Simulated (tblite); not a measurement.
**Run report: C₅H₂BrClN, geometry relaxation**

System: C₅H₂BrClN, multiplicity 2.
Method: GFN2-xTB geometry optimisation, gas phase (tblite 0.8.0).

It belongs to a series of runs on one base structure; here: H removed from aryl C.

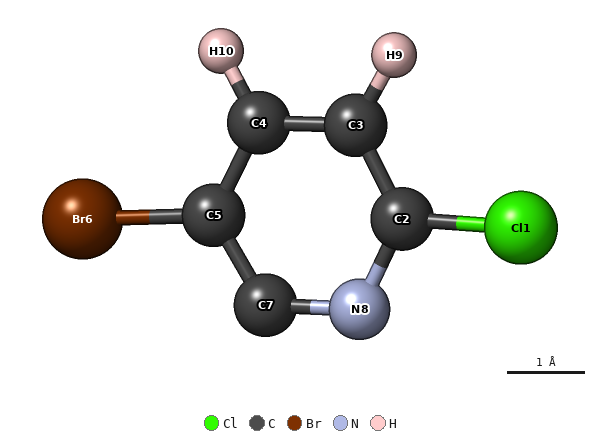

**Figure 1.** The input geometry (ball-and-stick view, seen at a tilt; atoms are numbered from 1 in the order of the input).

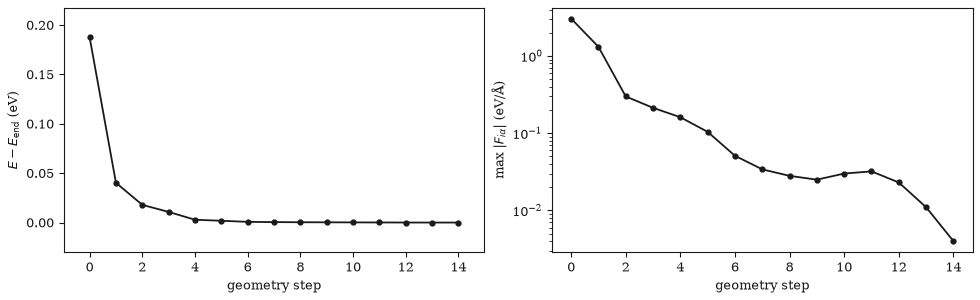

**Figure 2.** Progress of the relaxation, step by step (steps are counted from 0).

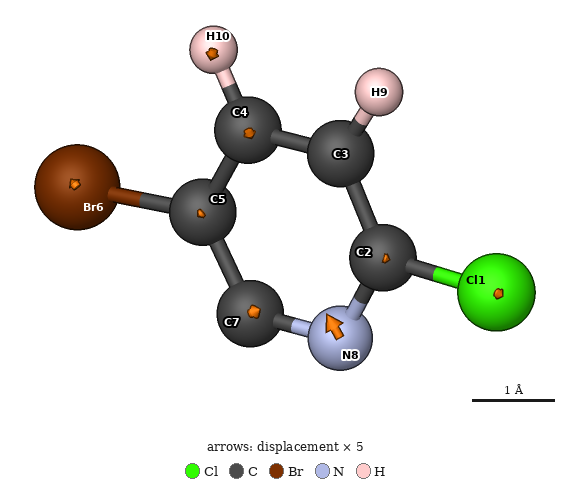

**Figure 3.** The starting structure with the displacements as orange arrows, magnified 5 times (ball-and-stick view, seen at a tilt). The two geometries are laid on each other by the best rigid fit. N8 moves most after the best rigid fit: 0.071 Å. Largest moves by element: N 0.071 Å, C 0.035 Å, H 0.031 Å, Br 0.029 Å, Cl 0.024 Å. Distances before and after: C7–N8 1.346 → 1.276 Å, C2–N8 1.352 → 1.325 Å, C5–Br6 1.877 → 1.888 Å, C3–H9 1.087 → 1.078 Å. Among the angles that change: C2–N8–C7 116.5° → 121.7°, C3–C2–N8 123.5° → 119.7°, Cl1–C2–N8 114.9° → 118.3°. Over 14 geometry steps the energy falls by 0.188 eV. Largest force component: 3 eV/Å at the start, 0.004 eV/Å at the end. (Atoms are counted from 1 in the order of the input.)

The input that produced these results follows, with the program's output.

**Input**
```
{"job": {"kind": "relax", "xc": "GFN2-xTB", "basis": "xTB"}, "charge": 0, "multiplicity": 2}
Cl    -3.061000    -0.513400     0.013600
C     -1.362100    -0.423200    -0.017300
C     -0.696500     0.791400     0.064100
C      0.686700     0.805600     0.030100
C      1.356400    -0.418200    -0.042900
Br     3.231800    -0.493200    -0.087900
C      0.615100    -1.582600    -0.117500
N     -0.730300    -1.616400    -0.090200
H     -1.258800     1.719100     0.130600
H      1.227500     1.735600     0.094900
```

The first line tells a small driver script what to run in tblite; the rest is the geometry in Å.

Launched with:
```bash
OMP_NUM_THREADS=1 python <driver script> task.json out
```

**Log**
```
step      E/eV     max force
  0    -630.61309    3.378
  1    -630.76051    1.375
  2    -630.78290    0.391
  3    -630.79004    0.261
  4    -630.79797    0.163
  5    -630.79900    0.106
  6    -630.80011    0.061
  7    -630.80036    0.039
  8    -630.80050    0.029
  9    -630.80057    0.032
 10    -630.80064    0.036
 11    -630.80072    0.035
 12    -630.80079    0.024
 13    -630.80082    0.012
 14    -630.80082    0.005
```

**Trajectory as extended XYZ (Å, eV, eV/Å), 15 frames, from step=0 to step=14**
```
10
Properties=species:S:1:pos:R:3:forces:R:3 step=0 energy=-630.61309
Cl   -3.0610   -0.5134    0.0136   -0.1920   0.1010  -0.0060
C    -1.3621   -0.4232   -0.0173    0.2210  -1.4930   0.0490
C    -0.6965    0.7914    0.0641    0.0340   0.2690  -0.1120
C     0.6867    0.8056    0.0301   -0.2930  -0.3480   0.1420
C     1.3564   -0.4182   -0.0429   -0.1670  -0.5720  -0.1590
Br    3.2318   -0.4932   -0.0879    0.3170   0.0860   0.0110
C     0.6151   -1.5826   -0.1175   -3.0480   0.5430   0.1830
N    -0.7303   -1.6164   -0.0902    2.9090   1.7160  -0.0610
H    -1.2588    1.7191    0.1306    0.1010  -0.2820  -0.0160
H     1.2275    1.7356    0.0949    0.1190  -0.0210  -0.0320
10
Properties=species:S:1:pos:R:3:forces:R:3 step=1 energy=-630.76051
Cl   -3.0637   -0.5120    0.0135   -0.0680  -0.0340  -0.0130
C    -1.3590   -0.4445   -0.0166   -0.0790   0.4750   0.1370
C    -0.6960    0.7953    0.0625   -0.4390  -0.6570  -0.1240
C     0.6825    0.8006    0.0322    0.2380  -0.3290   0.0960
C     1.3540   -0.4264   -0.0452   -0.1510  -0.1300  -0.1030
Br    3.2363   -0.4920   -0.0878    0.0940   0.0150   0.0090
C     0.5716   -1.5748   -0.1149    1.3140   0.3990   0.0650
N    -0.6887   -1.5919   -0.0911   -0.9090   0.5780  -0.0190
H    -1.2573    1.7150    0.1304   -0.0150  -0.1240  -0.0090
H     1.2292    1.7353    0.0944    0.0160  -0.1940  -0.0380
10
Properties=species:S:1:pos:R:3:forces:R:3 step=2 energy=-630.78290
Cl   -3.0647   -0.5123    0.0133   -0.1130  -0.0210  -0.0090
C    -1.3596   -0.4406   -0.0150   -0.2660   0.2000   0.0940
C    -0.7010    0.7881    0.0610    0.0590  -0.0810  -0.0680
C     0.6849    0.7965    0.0334   -0.1740  -0.1520   0.0860
C     1.3521   -0.4285   -0.0465    0.1950   0.0480  -0.0730
Br    3.2377   -0.4917   -0.0877    0.1030   0.0240   0.0090
C     0.5835   -1.5697   -0.1140   -0.0650   0.0750   0.0500
N    -0.6961   -1.5835   -0.0913    0.2490   0.2990  -0.0380
H    -1.2574    1.7133    0.1303    0.0140  -0.1770  -0.0150
H     1.2295    1.7331    0.0939   -0.0020  -0.2150  -0.0340
10
Properties=species:S:1:pos:R:3:forces:R:3 step=3 energy=-630.79004
Cl   -3.0667   -0.5126    0.0132   -0.1350  -0.0200  -0.0060
C    -1.3638   -0.4369   -0.0132   -0.2020   0.0360   0.0530
C    -0.7013    0.7850    0.0595    0.0130   0.1030  -0.0230
C     0.6828    0.7930    0.0351   -0.0410  -0.0840   0.0540
C     1.3546   -0.4284   -0.0480    0.2110   0.0890  -0.0460
Br    3.2397   -0.4913   -0.0875    0.1000   0.0300   0.0070
C     0.5849   -1.5671   -0.1129   -0.0990  -0.0010   0.0260
N    -0.6936   -1.5764   -0.0920    0.1630   0.2030  -0.0210
H    -1.2572    1.7101    0.1300    0.0170  -0.1420  -0.0150
H     1.2296    1.7292    0.0933   -0.0280  -0.2130  -0.0280
10
Properties=species:S:1:pos:R:3:forces:R:3 step=4 energy=-630.79797
Cl   -3.0736   -0.5137    0.0127   -0.1610  -0.0260  -0.0010
C    -1.3745   -0.4314   -0.0092    0.0030   0.0130  -0.0140
C    -0.7034    0.7834    0.0569    0.0610   0.0420   0.0370
C     0.6809    0.7856    0.0389   -0.0090   0.0070  -0.0170
C     1.3632   -0.4262   -0.0514    0.0960  -0.0150   0.0050
Br    3.2455   -0.4898   -0.0871    0.1070   0.0400   0.0040
C     0.5871   -1.5628   -0.1108   -0.0490  -0.0120  -0.0180
N    -0.6886   -1.5597   -0.0934    0.0190  -0.0700   0.0120
H    -1.2564    1.7018    0.1292   -0.0630   0.1010  -0.0020
H     1.2288    1.7176    0.0916   -0.0040  -0.0800  -0.0060
10
Properties=species:S:1:pos:R:3:forces:R:3 step=5 energy=-630.79900
Cl   -3.0768   -0.5143    0.0127   -0.1040  -0.0200  -0.0010
C    -1.3756   -0.4303   -0.0089    0.0120  -0.0330  -0.0190
C    -0.7028    0.7835    0.0571   -0.0250   0.0620   0.0380
C     0.6805    0.7848    0.0391    0.0480  -0.0310  -0.0230
C     1.3655   -0.4262   -0.0517    0.0320  -0.0220   0.0090
Br    3.2478   -0.4890   -0.0869    0.0940   0.0400   0.0040
C     0.5870   -1.5624   -0.1108   -0.0060   0.0010  -0.0190
N    -0.6881   -1.5589   -0.0933   -0.0310  -0.0360   0.0160
H    -1.2573    1.7024    0.1291   -0.0340   0.0750  -0.0030
H     1.2287    1.7151    0.0913    0.0130  -0.0350  -0.0030
10
Properties=species:S:1:pos:R:3:forces:R:3 step=6 energy=-630.80011
Cl   -3.0827   -0.5153    0.0125    0.0050  -0.0120  -0.0020
C    -1.3770   -0.4297   -0.0089   -0.0080  -0.0160  -0.0100
C    -0.7030    0.7849    0.0582   -0.0510   0.0050   0.0230
C     0.6811    0.7825    0.0388    0.0140  -0.0230  -0.0180
C     1.3688   -0.4269   -0.0520   -0.0190  -0.0350   0.0090
Br    3.2527   -0.4871   -0.0867    0.0500   0.0350   0.0030
C     0.5870   -1.5616   -0.1112    0.0220  -0.0090  -0.0160
N    -0.6880   -1.5581   -0.0930   -0.0510  -0.0010   0.0130
H    -1.2590    1.7045    0.1289    0.0030   0.0410  -0.0020
H     1.2290    1.7114    0.0909    0.0360   0.0140   0.0010
10
Properties=species:S:1:pos:R:3:forces:R:3 step=7 energy=-630.80036
Cl   -3.0842   -0.5158    0.0125    0.0280  -0.0100  -0.0030
C    -1.3775   -0.4298   -0.0091   -0.0170  -0.0040  -0.0020
C    -0.7036    0.7854    0.0589   -0.0340  -0.0050   0.0110
C     0.6813    0.7818    0.0384   -0.0030  -0.0110  -0.0090
C     1.3694   -0.4276   -0.0519   -0.0220  -0.0200   0.0050
Br    3.2548   -0.4860   -0.0866    0.0220   0.0320   0.0030
C     0.5869   -1.5618   -0.1117    0.0020  -0.0150  -0.0100
N    -0.6886   -1.5583   -0.0926   -0.0240   0.0110   0.0070
H    -1.2594    1.7060    0.1288    0.0180   0.0160  -0.0020
H     1.2297    1.7107    0.0908    0.0290   0.0060  -0.0010
10
Properties=species:S:1:pos:R:3:forces:R:3 step=8 energy=-630.80050
Cl   -3.0845   -0.5163    0.0124    0.0240  -0.0090  -0.0030
C    -1.3780   -0.4299   -0.0093   -0.0110   0.0060   0.0050
C    -0.7043    0.7856    0.0595   -0.0030  -0.0050   0.0010
C     0.6812    0.7813    0.0380   -0.0130  -0.0010   0.0000
C     1.3694   -0.4284   -0.0517   -0.0150  -0.0040   0.0010
Br    3.2564   -0.4848   -0.0865   -0.0050   0.0280   0.0030
C     0.5867   -1.5622   -0.1121   -0.0130  -0.0150  -0.0050
N    -0.6892   -1.5583   -0.0923   -0.0020   0.0090   0.0010
H    -1.2594    1.7072    0.1287    0.0220   0.0020  -0.0010
H     1.2306    1.7104    0.0907    0.0160  -0.0110  -0.0020
10
Properties=species:S:1:pos:R:3:forces:R:3 step=9 energy=-630.80057
Cl   -3.0843   -0.5167    0.0123    0.0100  -0.0090  -0.0020
C    -1.3785   -0.4298   -0.0092    0.0000   0.0090   0.0080
C    -0.7048    0.7856    0.0599    0.0120   0.0000  -0.0030
C     0.6809    0.7811    0.0378   -0.0090   0.0010   0.0040
C     1.3691   -0.4289   -0.0516   -0.0080   0.0010  -0.0020
Br    3.2571   -0.4836   -0.0864   -0.0200   0.0250   0.0030
C     0.5863   -1.5627   -0.1124   -0.0140  -0.0080  -0.0010
N    -0.6896   -1.5581   -0.0921    0.0060   0.0030  -0.0020
H    -1.2589    1.7078    0.1286    0.0190  -0.0010  -0.0010
H     1.2314    1.7100    0.0906    0.0060  -0.0210  -0.0030
10
Properties=species:S:1:pos:R:3:forces:R:3 step=10 energy=-630.80064
Cl   -3.0838   -0.5173    0.0121   -0.0080  -0.0070  -0.0010
C    -1.3789   -0.4296   -0.0091    0.0110   0.0070   0.0080
C    -0.7050    0.7856    0.0601    0.0200   0.0050  -0.0060
C     0.6806    0.7808    0.0377   -0.0010  -0.0020   0.0060
C     1.3686   -0.4294   -0.0515   -0.0010   0.0030  -0.0030
Br    3.2573   -0.4820   -0.0862   -0.0300   0.0200   0.0030
C     0.5859   -1.5632   -0.1127   -0.0080   0.0000   0.0020
N    -0.6899   -1.5579   -0.0920    0.0060  -0.0040  -0.0050
H    -1.2581    1.7083    0.1285    0.0130   0.0000   0.0000
H     1.2322    1.7092    0.0905   -0.0010  -0.0230  -0.0040
10
Properties=species:S:1:pos:R:3:forces:R:3 step=11 energy=-630.80072
Cl   -3.0835   -0.5181    0.0119   -0.0200  -0.0040   0.0000
C    -1.3792   -0.4293   -0.0087    0.0160   0.0020   0.0050
C    -0.7051    0.7858    0.0603    0.0170   0.0070  -0.0060
C     0.6803    0.7804    0.0377    0.0090  -0.0050   0.0060
C     1.3680   -0.4298   -0.0516    0.0060   0.0010  -0.0040
Br    3.2569   -0.4798   -0.0859   -0.0320   0.0140   0.0020
C     0.5854   -1.5639   -0.1130    0.0010   0.0060   0.0040
N    -0.6903   -1.5576   -0.0920    0.0030  -0.0080  -0.0050
H    -1.2569    1.7090    0.1285    0.0050   0.0040   0.0010
H     1.2331    1.7079    0.0903   -0.0040  -0.0180  -0.0030
10
Properties=species:S:1:pos:R:3:forces:R:3 step=12 energy=-630.80079
Cl   -3.0834   -0.5189    0.0117   -0.0210   0.0010   0.0010
C    -1.3792   -0.4289   -0.0083    0.0110  -0.0040   0.0010
C    -0.7049    0.7860    0.0604    0.0080   0.0050  -0.0040
C     0.6802    0.7798    0.0378    0.0120  -0.0060   0.0040
C     1.3675   -0.4303   -0.0516    0.0080  -0.0020  -0.0040
Br    3.2560   -0.4773   -0.0856   -0.0230   0.0070   0.0010
C     0.5849   -1.5643   -0.1133    0.0080   0.0060   0.0040
N    -0.6907   -1.5575   -0.0920    0.0000  -0.0080  -0.0040
H    -1.2556    1.7097    0.1284   -0.0020   0.0060   0.0020
H     1.2340    1.7064    0.0900   -0.0020  -0.0050  -0.0020
10
Properties=species:S:1:pos:R:3:forces:R:3 step=13 energy=-630.80082
Cl   -3.0837   -0.5192    0.0117   -0.0110   0.0040   0.0020
C    -1.3790   -0.4288   -0.0081    0.0020  -0.0050  -0.0020
C    -0.7046    0.7862    0.0603   -0.0010   0.0000  -0.0020
C     0.6803    0.7795    0.0379    0.0070  -0.0030   0.0020
C     1.3674   -0.4306   -0.0518    0.0050  -0.0030  -0.0020
Br    3.2552   -0.4761   -0.0855   -0.0090   0.0030   0.0010
C     0.5848   -1.5645   -0.1133    0.0070   0.0010   0.0030
N    -0.6908   -1.5575   -0.0921    0.0000  -0.0030  -0.0020
H    -1.2551    1.7101    0.1284   -0.0020   0.0040   0.0020
H     1.2344    1.7056    0.0898    0.0010   0.0030  -0.0010
10
Properties=species:S:1:pos:R:3:forces:R:3 step=14 energy=-630.80082
Cl   -3.0840   -0.5192    0.0117   -0.0030   0.0040   0.0020
C    -1.3789   -0.4288   -0.0081   -0.0020  -0.0030  -0.0030
C    -0.7046    0.7862    0.0602   -0.0020  -0.0020  -0.0010
C     0.6804    0.7794    0.0380    0.0010  -0.0010   0.0010
C     1.3675   -0.4307   -0.0518    0.0010  -0.0010  -0.0010
Br    3.2548   -0.4759   -0.0854   -0.0010   0.0020   0.0000
C     0.5849   -1.5645   -0.1132    0.0030  -0.0020   0.0020
N    -0.6908   -1.5576   -0.0922    0.0010  -0.0010  -0.0010
H    -1.2550    1.7102    0.1284    0.0000   0.0010   0.0010
H     1.2345    1.7056    0.0898    0.0020   0.0030   0.0000
```

**Key numbers**

```csv
quantity,value
outcome,converged
total energy,−630.8008 eV
hardware,"1 CPU thread, shared host"
peak memory,0.18 GiB
```

The GFN2-xTB geometry optimisation behind this (10 atoms in its input) took 0.11 s (wall time) on one thread of Intel Xeon Platinum 8581C. The machine was shared with other jobs.
